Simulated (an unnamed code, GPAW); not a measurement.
# A 11-layer slab of Pb(110): work function by functional and basis

Aim: the work function of both faces of a 11-layer slab of Pb(110), and its spread over functionals and bases.

Calculated with GPAW 26.7.0 and the unnamed code; unnamed-code plane waves; slab in vacuum with a dipole correction, relaxation; PAW set soft_1, in the first sound run; inputs show where later runs differ.

### Step 1. The starting structure

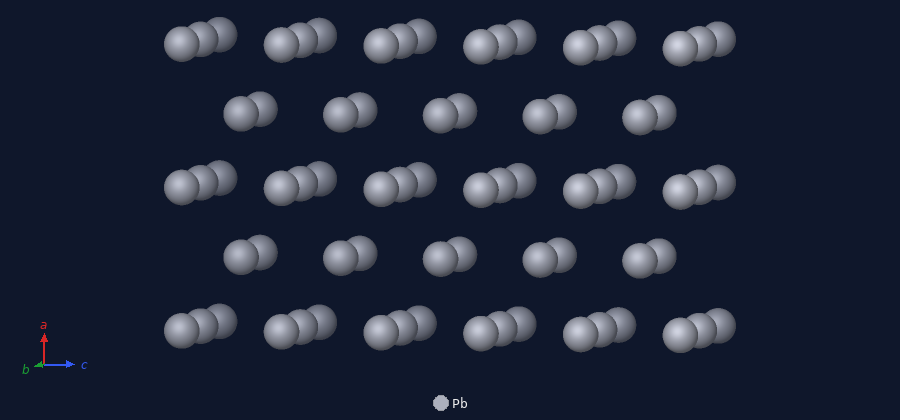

The cell as given, from the side, with the c axis across the page (lead light grey). 2×2×1 cells are drawn. Some periodic images of atoms are drawn too.

The cell holds 11 atoms: 11 Pb. Cell: a = 4.950 Å, b = 3.500 Å, c = 31.501 Å, α = 90.0°, β = 90.0°, γ = 90.0°. Vacuum lies along c.

### Step 2. Relaxing the atoms

Forces are removed first; all later runs use this geometry. The lowest 5 atoms are held at bulk positions and keep their forces.

The input, input.yaml:

```yaml
crystal:
  lattice:
    - [4.95, 0.0, 0.0]
    - [0.0, 3.5001785669, 0.0]
    - [0.0, 0.0, 31.5008928344]
  atoms:
    - { symbol: Pb, position: [0.0, 0.0, 0.2222159237] }
    - { symbol: Pb, position: [0.5, 0.5, 0.277772739] }
    - { symbol: Pb, position: [0.0, 0.0, 0.3333295542] }
    - { symbol: Pb, position: [0.5, 0.5, 0.3888863695] }
    - { symbol: Pb, position: [0.0, 0.0, 0.4444431847] }
    - { symbol: Pb, position: [0.5, 0.5, 0.5] }
    - { symbol: Pb, position: [0.0, 0.0, 0.5555568153] }
    - { symbol: Pb, position: [0.5, 0.5, 0.6111136305] }
    - { symbol: Pb, position: [0.0, 0.0, 0.6666704458] }
    - { symbol: Pb, position: [0.5, 0.5, 0.722227261] }
    - { symbol: Pb, position: [0.0, 0.0, 0.7777840763] }
kpoints:
  mp_grid: { grid: [7, 9, 1] }
hamiltonian:
  xc: pbe
  pseudopotentials: { kind: paw, paw: { folder: soft_1 } }
scf:
  occupations: { method: fermi_dirac, width: 0.1 }
efield:
  axis: 3
  dipole_correction: true
  ramp_width: 0.05
relax:
  f_tol: 0.02
  max_steps: 60
  constraints: [{ sites: [0, 1, 2, 3, 4] }]
output:
  write_potential: true
  write_density: true
  volumetric_format: npy
```

Command:

```console
$ dft run input.yaml --threads 4 --pin off --max-ram 8192MiB --backend cpu --events-out ev --progress --plain --runs-dir out
```

Numbers of over 12 decimals in the logs are rounded to 6 here.

The log of the run:

```text
Engine: dft, aarch64-unknown-linux-gnu
Pseudopotentials: kind: paw
Pseudopotential: Pb, paw, valence charge 14, recommended cutoff 420 eV (normal), soft_1/Pb.paw
Functional definition: PBE
  parameter kappa = 0.804
  parameter beta = 0.066725
  exchange = pbe_x(kappa = kappa, mu = beta*pi^2/3)
  correlation = pbe_c(beta = beta)
Crystal: 11 atoms, lattice volume = 545.781 Å³
Basis set: ecut = 420 eV, 10683 PW (Γ), exchange–correlation on 72×48×432 points (8 copies of the dense FFT grid, shifted against one another)
Bands: 93, of which v1, the nominal top of the filled ones, is band 77 counted from 1 (76 counted from 0)
Symmetry: 4 space group operations
k-points: 20 of 63
Non-local potential: Pb, projectors of the file, l = 0: 2, l = 1: 2, l = 2: 2, l = 3: 1
PAW form: soft (Blöchl's): semilocal exchange-correlation on the pseudo side does not see the compensation charge
PAW one-centre angular grid: Pb, 590 points (default); XC on 64 Gauss nodes
Initial density: superposition of atomic densities (neutral atoms: chi_scale 0, normalization atom)
Initial wavefunctions: pseudopotential atomic-orbital guess
Functional: x = pbe(κ = 0.804, μ = 0.219515), c = pbe(β = 0.066725)
iter 1 solved again at ethr=1.82e-3 eV; its pass at ethr=3.10e-3 eV (dr2=2.80e0 eV) is discarded
SCF iter   1: F=—  HF=-130996.649510 eV  |F-HF|=—  |Δ(HF+E_count)|=         —  Δρ=7.03e-3  dr2=2.96e0  ethr=1.82e-3  p=0.000 e·Å  D=5.50e-14 V/Å  ΔV_dip=-0.00 eV  dr2_dipole=8.49e-10  V_vac-E_F(+/−)=4.87/4.87 eV  ⟨swp⟩=1.1  Hψ=9473  notcnv=0
efield: sawtooth ramp at fractional position 0.9750 (placed from the atoms, in the widest stretch of the axis that holds none; the zero of the levels goes with the place), width 0.0500; the density the first Hamiltonian is built on has a dipole p = 0.000 e·Å; the dipole correction subtracts the counter field D = 5.50e-14 V/Å, which shifts the + side's vacuum level by -0.00 eV against the − side's; the planar-averaged density in the ramp window peaks in size at 6.3e-7 e/Å³
preconditioner: auto → LDOS  [metal: Δε(μ)=0.021 eV  Ē_g=15.688 eV  σ=0.100 eV  W_gap=0.05  n_scr=98 (ndim 8)  ℏωp=19.7 eV  f_vac=0.346  D(μ)=6.32/eV (n_scr^D=28)  β→1.0]
SCF iter   2: F=—  HF=-130996.377378 eV  |F-HF|=—  |Δ(HF+E_count)|=   2.72e-1  Δρ=4.48e-3  dr2=1.11e-1  ethr=1.82e-3  p=0.000 e·Å  D=3.47e-8 V/Å  ΔV_dip=-0.00 eV  dr2_dipole=1.28e-9  V_vac-E_F(+/−)=3.80/3.80 eV  ⟨swp⟩=4.4  Hψ=4656  notcnv=0  defer=15
SCF iter   3: F=—  HF=-130996.372522 eV  |F-HF|=—  |Δ(HF+E_count)|=   4.86e-3  Δρ=1.74e-3  dr2=2.75e-2  ethr=7.21e-5  p=-0.000 e·Å  D=-8.23e-8 V/Å  ΔV_dip=0.00 eV  dr2_dipole=3.44e-10  V_vac-E_F(+/−)=3.78/3.78 eV  ⟨swp⟩=2.0  Hψ=3773  notcnv=0  defer=25
SCF iter   4: F=—  HF=-130996.363854 eV  |F-HF|=—  |Δ(HF+E_count)|=   8.67e-3  Δρ=3.42e-4  dr2=1.01e-3  ethr=1.78e-5  p=0.000 e·Å  D=7.53e-7 V/Å  ΔV_dip=-0.00 eV  dr2_dipole=4.70e-11  V_vac-E_F(+/−)=3.72/3.72 eV  ⟨swp⟩=2.0  Hψ=3458  notcnv=0  defer=25
SCF iter   5: F=—  HF=-130996.364127 eV  |F-HF|=—  |Δ(HF+E_count)|=   2.73e-4  Δρ=1.85e-4  dr2=4.73e-4  ethr=6.56e-7  p=0.000 e·Å  D=5.55e-7 V/Å  ΔV_dip=-0.00 eV  dr2_dipole=1.53e-12  V_vac-E_F(+/−)=3.70/3.70 eV  ⟨swp⟩=2.0  Hψ=3431  notcnv=0  defer=26
SCF iter   6: F=-130996.364041 eV  HF=-130996.364044 eV  |F-HF|=2.68e-6  |Δ(HF+E_count)|=   8.25e-5  Δρ=1.87e-5  dr2=5.33e-6  ethr=6.49e-9  p=0.000 e·Å  D=4.23e-7 V/Å  ΔV_dip=-0.00 eV  dr2_dipole=9.09e-14  V_vac-E_F(+/−)=3.69/3.69 eV  ⟨swp⟩=11.0  Hψ=18514  notcnv=0
SCF 1 converged in 6 iterations: F = -130996.364041 eV  dr2 = 5.33e-6
  greatest PAW one-centre occupation: 0.979 electrons in one spin orbital (limit 2), on the Pb atom at site 0 (counted from 0), in its partial waves of l = 2
relax step   1: F+E_penalty+E_count = -130996.36404142 eV  Δ(F+E_penalty+E_count) = +0.000e0 eV  max|allowed force component| = 3.493e-1 eV/Å  Δτ_max = 0.0000 Å  (6 SCF iters, dr2 threshold 1.00e-5 eV, accepted)
Initial density: handed on by an earlier stage of this run
Initial wavefunctions: those handed on with the density
iter 1 solved again at ethr=5.18e-5 eV; its pass at ethr=3.10e-3 eV (dr2=7.98e-2 eV) is discarded
SCF iter   1: F=—  HF=-130996.428549 eV  |F-HF|=—  |Δ(HF+E_count)|=         —  Δρ=1.22e-3  dr2=8.17e-2  ethr=5.18e-5  p=0.000 e·Å  D=4.56e-7 V/Å  ΔV_dip=-0.00 eV  dr2_dipole=4.53e-2  V_vac-E_F(+/−)=3.69/3.69 eV  ⟨swp⟩=1.4  Hψ=7069  notcnv=0  defer=12
efield: sawtooth ramp at fractional position 0.9750 (handed on by an earlier solve), width 0.0500; the density the first Hamiltonian is built on has a dipole p = 0.000 e·Å; the dipole correction subtracts the counter field D = 4.56e-7 V/Å, which shifts the + side's vacuum level by -0.00 eV against the − side's; the planar-averaged density in the ramp window peaks in size at 5.8e-6 e/Å³
preconditioner: auto → LDOS  [metal: Δε(μ)=0.039 eV  Ē_g=15.801 eV  σ=0.100 eV  W_gap=0.10  n_scr=98 (ndim 8)  ℏωp=19.7 eV  f_vac=0.349  D(μ)=6.06/eV (n_scr^D=28)  β→1.0]
SCF iter   2: F=—  HF=-130996.425168 eV  |F-HF|=—  |Δ(HF+E_count)|=   3.38e-3  Δρ=4.66e-4  dr2=4.23e-3  ethr=5.18e-5  p=-0.005 e·Å  D=-1.50e-3 V/Å  ΔV_dip=0.05 eV  dr2_dipole=7.46e-4  V_vac-E_F(+/−)=3.73/3.68 eV  ⟨swp⟩=1.2  Hψ=1836  notcnv=0  defer=12
SCF iter   3: F=—  HF=-130996.425343 eV  |F-HF|=—  |Δ(HF+E_count)|=   1.76e-4  Δρ=2.68e-4  dr2=7.54e-4  ethr=2.75e-6  p=-0.002 e·Å  D=-7.44e-4 V/Å  ΔV_dip=0.02 eV  dr2_dipole=9.92e-5  V_vac-E_F(+/−)=3.71/3.68 eV  ⟨swp⟩=2.0  Hψ=3425  notcnv=0  defer=14
SCF iter   4: F=—  HF=-130996.425156 eV  |F-HF|=—  |Δ(HF+E_count)|=   1.87e-4  Δρ=4.86e-5  dr2=2.97e-5  ethr=4.90e-7  p=-0.002 e·Å  D=-7.22e-4 V/Å  ΔV_dip=0.02 eV  dr2_dipole=1.21e-6  V_vac-E_F(+/−)=3.71/3.68 eV  ⟨swp⟩=2.2  Hψ=3348  notcnv=0  defer=14
SCF iter   5: F=-130996.425156 eV  HF=-130996.425157 eV  |F-HF|=1.13e-6  |Δ(HF+E_count)|=   7.24e-7  Δρ=1.37e-5  dr2=1.74e-6  ethr=4.95e-9  p=-0.002 e·Å  D=-5.79e-4 V/Å  ΔV_dip=0.02 eV  dr2_dipole=5.15e-9  V_vac-E_F(+/−)=3.70/3.69 eV  ⟨swp⟩=12.0  Hψ=18339  notcnv=0
SCF 2 converged in 5 iterations: F = -130996.425156 eV  dr2 = 1.74e-6
relax step   2: F+E_penalty+E_count = -130996.42515590 eV  Δ(F+E_penalty+E_count) = -6.111e-2 eV  max|allowed force component| = 1.400e-1 eV/Å  Δτ_max = 0.1941 Å  (5 SCF iters, dr2 threshold 7.63e-6 eV, accepted)
SCF iter   1: F=—  HF=-130996.447378 eV  |F-HF|=—  |Δ(HF+E_count)|=         —  Δρ=1.44e-3  dr2=6.81e-2  ethr=6.85e-4  p=-0.002 e·Å  D=-5.79e-4 V/Å  ΔV_dip=0.02 eV  dr2_dipole=3.00e-2  V_vac-E_F(+/−)=3.70/3.68 eV  ⟨swp⟩=6.3  Hψ=5274  notcnv=0  defer=14
[...]
SCF iter   3: F=—  HF=-130996.445290 eV  |F-HF|=—  |Δ(HF+E_count)|=   3.53e-4  Δρ=5.02e-4  dr2=2.71e-3  ethr=6.76e-6  p=-0.003 e·Å  D=-1.16e-3 V/Å  ΔV_dip=0.04 eV  dr2_dipole=2.53e-4  V_vac-E_F(+/−)=3.71/3.68 eV  ⟨swp⟩=2.0  Hψ=3407  notcnv=0  defer=23
SCF iter   4: F=—  HF=-130996.444582 eV  |F-HF|=—  |Δ(HF+E_count)|=   7.08e-4  Δρ=3.69e-5  dr2=2.14e-5  ethr=1.76e-6  p=-0.004 e·Å  D=-1.18e-3 V/Å  ΔV_dip=0.04 eV  dr2_dipole=1.72e-6  V_vac-E_F(+/−)=3.71/3.68 eV  ⟨swp⟩=2.0  Hψ=3333  notcnv=0  defer=23
SCF iter   5: F=—  HF=-130996.444836 eV  |F-HF|=—  |Δ(HF+E_count)|=   2.54e-4  Δρ=1.27e-5  dr2=2.02e-6  ethr=1.39e-8  p=-0.003 e·Å  D=-1.01e-3 V/Å  ΔV_dip=0.03 eV  dr2_dipole=6.15e-7  V_vac-E_F(+/−)=3.71/3.68 eV  ⟨swp⟩=2.5  Hψ=3505  notcnv=0  defer=23
SCF iter   6: F=-130996.444836 eV  HF=-130996.444836 eV  |F-HF|=8.48e-8  |Δ(HF+E_count)|=   2.27e-7  Δρ=3.22e-6  dr2=1.18e-7  ethr=7.96e-10  p=-0.003 e·Å  D=-9.88e-4 V/Å  ΔV_dip=0.03 eV  dr2_dipole=4.18e-8  V_vac-E_F(+/−)=3.71/3.68 eV  ⟨swp⟩=10.9  Hψ=14648  notcnv=0
SCF 3 converged in 6 iterations: F = -130996.444836 eV  dr2 = 1.18e-7
relax step   3: F+E_penalty+E_count = -130996.44483586 eV  Δ(F+E_penalty+E_count) = -1.968e-2 eV  max|allowed force component| = 2.112e-2 eV/Å  Δτ_max = 0.1949 Å  (6 SCF iters, dr2 threshold 1.23e-6 eV, accepted)
SCF iter   1: F=—  HF=-130996.445731 eV  |F-HF|=—  |Δ(HF+E_count)|=         —  Δρ=5.15e-4  dr2=5.03e-3  ethr=4.42e-5  p=-0.003 e·Å  D=-9.88e-4 V/Å  ΔV_dip=0.03 eV  dr2_dipole=7.99e-5  V_vac-E_F(+/−)=3.71/3.67 eV  ⟨swp⟩=4.2  Hψ=4691  notcnv=0  defer=32
efield: sawtooth ramp at fractional position 0.9750 (handed on by an earlier solve), width 0.0500; the density the first Hamiltonian is built on has a dipole p = -0.003 e·Å; the dipole correction subtracts the counter field D = -9.88e-4 V/Å, which shifts the + side's vacuum level by +0.03 eV against the − side's; the planar-averaged density in the ramp window peaks in size at 7.4e-6 e/Å³
preconditioner: auto → LDOS  [metal: Δε(μ)=0.029 eV  Ē_g=15.783 eV  σ=0.100 eV  W_gap=0.07  n_scr=98 (ndim 8)  ℏωp=19.7 eV  f_vac=0.344  D(μ)=6.13/eV (n_scr^D=28)  β→1.0]
SCF iter   2: F=—  HF=-130996.445660 eV  |F-HF|=—  |Δ(HF+E_count)|=   7.10e-5  Δρ=1.98e-4  dr2=3.50e-3  ethr=3.27e-6  p=-0.004 e·Å  D=-1.18e-3 V/Å  ΔV_dip=0.04 eV  dr2_dipole=2.90e-3  V_vac-E_F(+/−)=3.71/3.68 eV  ⟨swp⟩=2.5  Hψ=3244  notcnv=0  defer=32
SCF iter   3: F=—  HF=-130996.445559 eV  |F-HF|=—  |Δ(HF+E_count)|=   1.02e-4  Δρ=5.38e-5  dr2=2.38e-4  ethr=2.27e-6  p=-0.003 e·Å  D=-1.05e-3 V/Å  ΔV_dip=0.03 eV  dr2_dipole=2.19e-4  V_vac-E_F(+/−)=3.71/3.67 eV  ⟨swp⟩=1.1  Hψ=1828  notcnv=0  defer=32
SCF iter   4: F=—  HF=-130996.445566 eV  |F-HF|=—  |Δ(HF+E_count)|=   7.46e-6  Δρ=6.41e-5  dr2=4.85e-5  ethr=1.54e-7  p=-0.003 e·Å  D=-9.65e-4 V/Å  ΔV_dip=0.03 eV  dr2_dipole=3.12e-6  V_vac-E_F(+/−)=3.70/3.67 eV  ⟨swp⟩=2.0  Hψ=3299  notcnv=0  defer=32
SCF iter   5: F=—  HF=-130996.445806 eV  |F-HF|=—  |Δ(HF+E_count)|=   2.40e-4  Δρ=5.95e-6  dr2=3.08e-7  ethr=3.15e-8  p=-0.003 e·Å  D=-9.24e-4 V/Å  ΔV_dip=0.03 eV  dr2_dipole=5.96e-8  V_vac-E_F(+/−)=3.70/3.67 eV  ⟨swp⟩=2.2  Hψ=3356  notcnv=0  defer=32
SCF iter   6: F=-130996.445806 eV  HF=-130996.445806 eV  |F-HF|=1.07e-7  |Δ(HF+E_count)|=   1.44e-8  Δρ=1.96e-6  dr2=6.33e-8  ethr=6.49e-11  p=-0.003 e·Å  D=-9.12e-4 V/Å  ΔV_dip=0.03 eV  dr2_dipole=5.70e-8  V_vac-E_F(+/−)=3.70/3.67 eV  ⟨swp⟩=10.5  Hψ=13885  notcnv=0
SCF 4 converged in 6 iterations: F = -130996.445806 eV  dr2 = 6.33e-8
relax step   4: F+E_penalty+E_count = -130996.44580637 eV  Δ(F+E_penalty+E_count) = -9.705e-4 eV  max|allowed force component| = 8.358e-3 eV/Å  Δτ_max = 0.0600 Å  (6 SCF iters, accepted)
NSCF: frozen V_eff on 20 k-points
the band table was solved once a step of the walk had ended and its energy, with any forces and stress, was formed, with the checks that follow a solve (9323 applications of the Hamiltonian). They found nothing against the state; the energy, forces and stress were not computed again (output.eigenvalues in the input reference)
WARN: The output density's exchange-correlation potential varies sharply where the density is thin. Do not read a vacuum level from v_tot or v_xc, or from such a field of the output density. On a cell that repeats whose density bears no net charge and no dipole along the vacuum's axis use v_es (v_loc + v_h of the components); under efield.dipole_correction with no amplitude use v_es + v_field, which holds any externa [...]
SCF converged after 6 iterations
Free energy (F): -130996.445806 eV
Harris-Foulkes:  -130996.445806 eV  (|F-HF|=1.07e-7)
Internal energy: -130996.245960 eV  (E = F + TS)
E sigma→0 (E₀):  -130996.345883 eV
Entropy (-TS):   -0.199846 eV (-18.168 meV/atom)
Fermi energy:    5.397269 eV
Dipole field:    D = -0.000718 V/Å  (p = -0.002165 e·Å, saw-weighted, corrected)
Work function:   Φ+ = 3.6984 eV   Φ− = 3.6758 eV
Levels:          The Fermi level and band energies are counted from a zero that moves with the ramp; work functions are not
--- Per-component energies (eV) ---
  E_band       = -1256.968761
  E_kinetic    = 3220.943803
  E_local      = -102493.378037  (includes V_loc(G=0)·N_el)
  E_nonlocal   = 3356.501130
  E_hartree    = 49569.298091
  E_xc         = -2261.310966
  E_vxc        = -1514.341830  (∫ρ·V_xc dr)
  E_paw        = -114324.213666  (= ΣΔE_a)
  E_vpaw       = -2965.275795  (= ΣTr[D̂ρ^β])
  E_aug_tail   = -0.000077  (compensation charges beyond the density's cutoff)
  E_efield     = 0.000001  (sawtooth field / dipole correction)
  E_vefield    = 0.016402  (∫n·V_field dr)
  E_ewald      = 31935.913760
  E_smearing   = -0.199846  (= −TS)
  E_closure    = -0.000000  (closes the sum)
  Σ components = -130996.445806   (vs F -130996.445806, Δ=0.00e0)
--- Forces (eV/Å), atoms counted from 1 ---
  atom   1  Pb     0.00000000     0.00000000     0.27030882
  atom   2  Pb     0.00000000     0.00000000    -0.33760688
  atom   3  Pb     0.00000000     0.00000000    -0.12916804
  atom   4  Pb     0.00000000     0.00000000     0.01934078
  atom   5  Pb     0.00000000     0.00000000     0.17145177
  atom   6  Pb     0.00000000     0.00000000     0.00191499
  atom   7  Pb     0.00000000     0.00000000     0.00355821
  atom   8  Pb     0.00000000     0.00000000     0.00162886
  atom   9  Pb     0.00000000     0.00000000     0.00793136
  atom  10  Pb     0.00000000     0.00000000    -0.00101234
  atom  11  Pb     0.00000000     0.00000000    -0.00835800
  max |Σ_I F_I| component: 1.05e-5 eV/Å
--- Band table (eV; the first three rows and the last of 20) ---
  k-point 0: bands = [... 73 lower, 4.6401, 4.7705, 5.1369, 5.7832, 5.8783, 6.2989, 6.5963, 7.1219, ... 12 higher]
  k-point 1: bands = [... 73 lower, 4.7211, 4.9306, 5.1930, 5.8883, 6.0181, 6.3350, 6.4678, 6.6660, ... 12 higher]
  k-point 2: bands = [... 73 lower, 4.5755, 4.6788, 4.8131, 5.3946, 5.5161, 5.6368, 6.0518, 6.2030, ... 12 higher]
  k-point 19: bands = [... 73 lower, 3.0870, 3.5146, 3.6186, 3.7964, 4.3469, 4.5861, 4.9231, 5.1677, ... 12 higher]
--- Relaxed structure (4 steps of the walk, 4 accepted, 0 SCFs on fresh bases) ---
  F+E_penalty+E_count = -130996.44580637 eV   max|allowed force component| = 8.358e-3 eV/Å
  atoms:
    - { symbol: Pb, position: [0.0, 0.0, 0.222216] }
    - { symbol: Pb, position: [0.500000, 0.500000, 0.277773] }
    - { symbol: Pb, position: [0.0, 0.0, 0.333330] }
    - { symbol: Pb, position: [0.500000, 0.500000, 0.388886] }
    - { symbol: Pb, position: [0.0, 0.0, 0.444443] }
    - { symbol: Pb, position: [0.500000, 0.500000, 0.504138] }
    - { symbol: Pb, position: [0.0, 0.0, 0.561471] }
    - { symbol: Pb, position: [0.500000, 0.500000, 0.621196] }
    - { symbol: Pb, position: [0.0, 0.0, 0.677148] }
    - { symbol: Pb, position: [0.500000, 0.500000, 0.736262] }
    - { symbol: Pb, position: [0.0, 0.0, 0.784936] }
```

It took 3.2 min on 4 threads of Arm Neoverse N1, shared host; peak memory 1.6 GiB.

Step by step:

```csv
step,energy less that of the first step (eV),largest force component (eV/Å)
1,0.0000,0.3493
2,-0.0611,0.1400
3,-0.0808,0.0211
4,-0.0818,0.0084
```

Forces are held to the 4 operations that the run works with; a distortion that breaks them can't arise in this run.

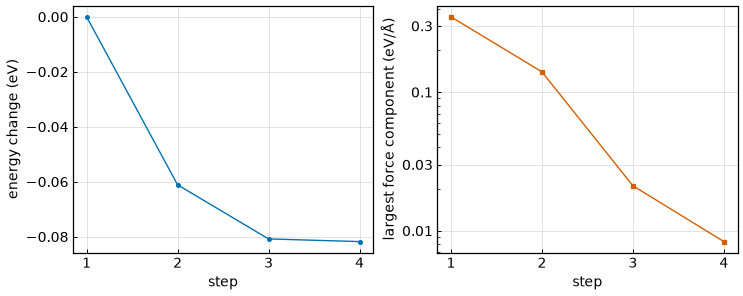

Energy and largest force along the relaxation.

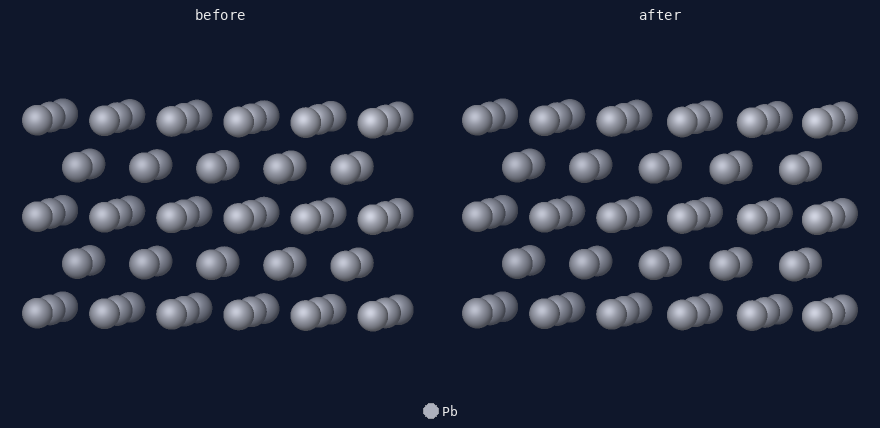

Before and after, at one scale.

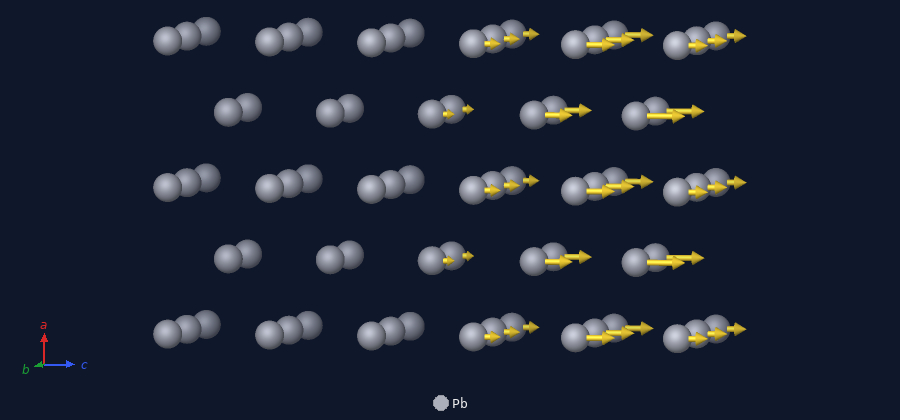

Displacements in the relaxation, exaggerated; the longest in the cell stands for 0.44 Å. 2×2×1 cells are drawn. Some periodic images of atoms are drawn too.

The atoms that moved most (Å):

```
atom     dx     dy     dz  length
Pb10  0.000  0.000  0.442   0.442
 Pb9  0.000  0.000  0.330   0.330
 Pb8  0.000  0.000  0.318   0.318
Pb11  0.000  0.000  0.225   0.225
 Pb7  0.000  0.000  0.186   0.186
 Pb6  0.000  0.000  0.130   0.130
```

Numbers from this step:

| Property | Result |
| --- | --- |
| free energy | -130996.4458 eV |
| smearing term TS | 0.1998 eV |
| symmetry operations | 4 |
| upper work function | 3.698 eV |
| lower work function | 3.676 eV |
| dipole along the normal | -0.002165 e·Å |
| dipole field | -7.18e-4 V/Å |
| vacuum level above | 9.096 eV |
| vacuum level below | 9.073 eV |

(Continued in part 2 of 4.)

[Logs are printed without paths, hosts, clocks, repeated set-up lines and the standing remarks that a program may print on its own settings, such as how far it seeks lower states.]

[Hosts, paths, dates, database ids (printed as entryN), source tags and the programs' standing remarks are cut or masked in the printed files.]
